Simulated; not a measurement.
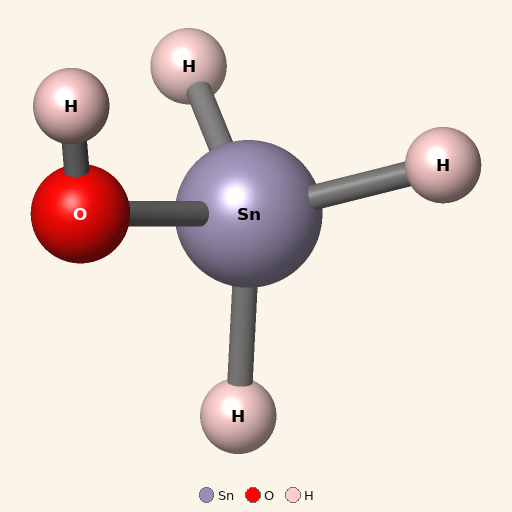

The geometry was computed by an optimisation with PBE0-D4/def2-TZVP. Method: RKS PBE0-D4/def2-TZVPP, core potentials on Sn.

Estimate the LUMO energy (Kohn–Sham orbital).

Answer. −0.54 eV.

What is the HOMO energy (Kohn–Sham orbital)?

Answer. −8.21 eV.

Run time: the PBE0-D4/def2-TZVPP run behind this (6 atoms in its input) took 0.45 s (wall time) on 4 threads of Intel Xeon 6975P-C. The host was shared, and the program was a development build.
